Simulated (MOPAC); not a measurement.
# GaNH4O2 (SMILES [NH2][Ga]([OH])[OH]): PM6-D3

Aim: the vertical ionisation energy of GaNH4O2 at PM6-D3, from 2 runs. 

Program for the calculation: MOPAC 23.2.5.

4 further runs of the same task are left out: 4 set aside as unsound or not needed.

### 1 The system as given

GaNH4O2: 8 atoms, total charge 0, spin state singlet. SMILES: `[NH2][Ga]([OH])[OH]`. Geometry: optimised at PM6-D3. This is one conformer, not always the lowest.

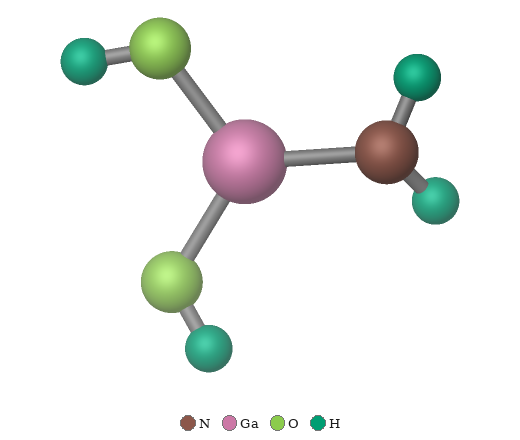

Viewed from a chosen angle; nitrogen brown, gallium pink, oxygen green, hydrogen teal.

### 2 The harmonic vibrations at PM6-D3

Input file mol.mop:

```
FORCE THERMO(200,600,200) PM6-D3 AUX(PRECISION=6) THREADS=1
GaH4NO2 charge 0

N -1.551467 1 0.235138 1 0.248726 1
Ga 0.261743 1 0.056063 1 -0.007602 1
O 1.376994 1 1.427685 1 0.296871 1
O 1.086463 1 -1.332541 1 -0.809614 1
H -1.828038 1 1.005585 1 0.859947 1
H -2.050918 1 -0.603051 1 0.542590 1
H 2.298857 1 1.311172 1 0.004671 1
H 0.546687 1 -2.054707 1 -1.151535 1
```

On the command line:

```sh
$ mopac mol.mop
```

mol.out, shortened:

```text
MOPAC v23.2.5
PM6-D3 CALCULATION RESULTS
[...]
           Empirical Formula: H4 N O2 Ga  =     8 atoms
      MOLECULAR POINT GROUP   :   C1
[...]
 DIPOLE           X         Y         Z       TOTAL
 POINT-CHG.    -2.249    -1.156     0.773     2.645
 HYBRID         0.348    -0.211     0.622     0.743
 SUM           -1.902    -1.367     1.395     2.726
          GRADIENT NORM =   0.03279
[...]
          ZERO POINT ENERGY      27.511 KCAL/MOL
[...]
 FREQUENCY           149.19         N 1 -- Ga2         +36.1% (371.7%)      0.0%
[...]
 FREQUENCY           156.50         Ga2 -- O 4         +39.4% (216.4%)      1.4%
[...]
 FREQUENCY          2458.94         O 4 -- H 8         +88.7% ( 94.5%)     97.8%
[...]
 FREQUENCY          2480.43         O 3 -- H 7         +89.0% ( 94.3%)     97.9%
[...]
 FREQUENCY          2765.50         N 1 -- H 5         +64.1% ( 81.7%)     98.4%
[...]
 FREQUENCY          2793.36         N 1 -- H 6         +65.3% ( 79.7%)     99.0%
[...]
   TEMP. (K)   PARTITION FUNCTION   H.O.F.    ENTHALPY  HEAT CAPACITY ENTROPY
                                   KCAL/MOL   CAL/MOLE    CAL/K/MOL  CAL/K/MOL
 298.00  VIB.     0.1790D+02                  2313.6018    15.0961    13.4960
         ROT.     0.8784D+05                   888.2803     2.9808    25.6016
         INT.     0.1572D+07                  3201.8821    18.0769    39.0976
         TRA.     0.1267D+28                  1480.4672     4.9680    40.2536
         TOT.                      -84.926    4682.3493    23.0449    79.3512
 200.00  VIB.     0.4941D+01                  1034.3828    10.8702     8.3468
         ROT.     0.4829D+05                   596.1613     2.9808    24.4129
[...]
           FORCE CONSTANT IN CARTESIAN COORDINATES (Millidynes/A)
    ATOM   CHEMICAL       X               Y               Z
   NUMBER   SYMBOL  FORCE CONSTANT  FORCE CONSTANT  FORCE CONSTANT
      1       N        5.661070        6.038023        1.973068
      2      Ga        7.125344        6.627090        0.649804
      3       O        4.356596        3.386450        0.237080
      4       O        2.125480        5.190153        0.305240
      5       H        1.492932        3.361891        0.598224
      6       H        1.530281        2.929214        0.969983
      7       H        3.390502        0.490784        0.149155
      8       H        0.672480        3.065044        0.166815
[...]
 * JOB ENDED NORMALLY *
[...]
```

Run time: 0.08 s. Hardware: 1 thread of Intel Xeon 6975P-C (Granite Rapids), shared host.

### 3 The doublet cation: the energy at PM6-D3

Input file run.mop:

```
UHF DOUBLET 1SCF DISP CHARGE=1 PM6-D3 THREADS=1 AUX(PRECISION=6)


N     -1.551467 1     0.235138 1     0.248726 1
Ga     0.261743 1     0.056063 1    -0.007602 1
O      1.376994 1     1.427685 1     0.296871 1
O      1.086463 1    -1.332541 1    -0.809614 1
H     -1.828038 1     1.005585 1     0.859947 1
H     -2.050918 1    -0.603051 1     0.542590 1
H      2.298857 1     1.311172 1     0.004671 1
H      0.546687 1    -2.054707 1    -1.151535 1
```

On the command line:

```sh
$ mopac run.mop
```

run.out, shortened:

```text
MOPAC v23.2.5
PM6-D3 CALCULATION RESULTS
[...]
           Empirical Formula: H4 N O2 Ga  =     8 atoms
      MOLECULAR POINT GROUP   :   C1
[...]
     SCF FIELD WAS ACHIEVED
[...]
                              SUM =        143.18376 KCAL/MOL = FINAL HEAT OF FORMATION
          TOTAL ENERGY            =       -867.07756 EV
          ELECTRONIC ENERGY       =      -2125.24195 EV
          CORE-CORE REPULSION     =       1258.16439 EV
          COSMO AREA              =        106.31 SQUARE ANGSTROMS
          COSMO VOLUME            =         87.52 CUBIC ANGSTROMS
          IONIZATION POTENTIAL    =         16.356161 EV
          ALPHA SOMO LUMO (EV)    =        -16.634 -7.270
          BETA  SOMO LUMO (EV)    =        -16.356 -9.347
          NO. OF ALPHA ELECTRONS  =         12
          NO. OF BETA  ELECTRONS  =         11
          MOLECULAR WEIGHT        =        119.7721         POINT GROUP:  C1
[...]
              NET ATOMIC CHARGES AND DIPOLE CONTRIBUTIONS
  ATOM NO.   TYPE          CHARGE      No. of ELECS.   s-Pop       p-Pop
    1          N           0.048118        4.9519     1.49370     3.45818
    2         Ga           0.585197        2.4148     1.06800     1.34681
    3          O          -0.440086        6.4401     1.78992     4.65016
    4          O          -0.445516        6.4455     1.78827     4.65725
    5          H           0.276670        0.7233     0.72333
    6          H           0.269562        0.7304     0.73044
    7          H           0.366753        0.6332     0.63325
    8          H           0.339303        0.6607     0.66070
 DIPOLE           X         Y         Z       TOTAL
 POINT-CHG.    -6.402    -0.774     1.318     6.582
 HYBRID        -0.449    -0.224     0.123     0.516
 SUM           -6.851    -0.997     1.441     7.072
[...]
                    (S**2)  =    0.766847
[...]
 * JOB ENDED NORMALLY *
[...]
```

Run time: 0.04 s. Hardware: 1 thread of Intel Xeon 6975P-C (Granite Rapids), shared host.

### 4 Outcome

Level: PM6-D3.

| quantity | value |
| --- | --- |
| run 2, PM6-D3: heat of formation | -84.9 kcal/mol |
| run 2, PM6-D3: lowest harmonic wavenumber | 149 cm⁻¹ |
| run 2, PM6-D3: highest harmonic wavenumber | 2793 cm⁻¹ |
| run 2, PM6-D3: zero-point energy | 115.1 kJ/mol |
| doublet cation: total energy | -31.86451 Eh |
| doublet cation: HOMO energy (over α and β) | -16.36 eV |
| doublet cation: LUMO energy (over α and β) | -9.35 eV |
| doublet cation: dispersion energy | -2.78 kJ/mol |
| doublet cation: heat of formation | 143.2 kcal/mol |
| doublet cation: ⟨S²⟩ | 0.767 |
| vertical ionisation energy (to the doublet cation) | 9.892 eV |

What this shows: The vertical ionisation energy comes to 9.89 eV (954 kJ/mol). All 18 modes (run 2, PM6-D3) are real, so the shape is a minimum at this level.
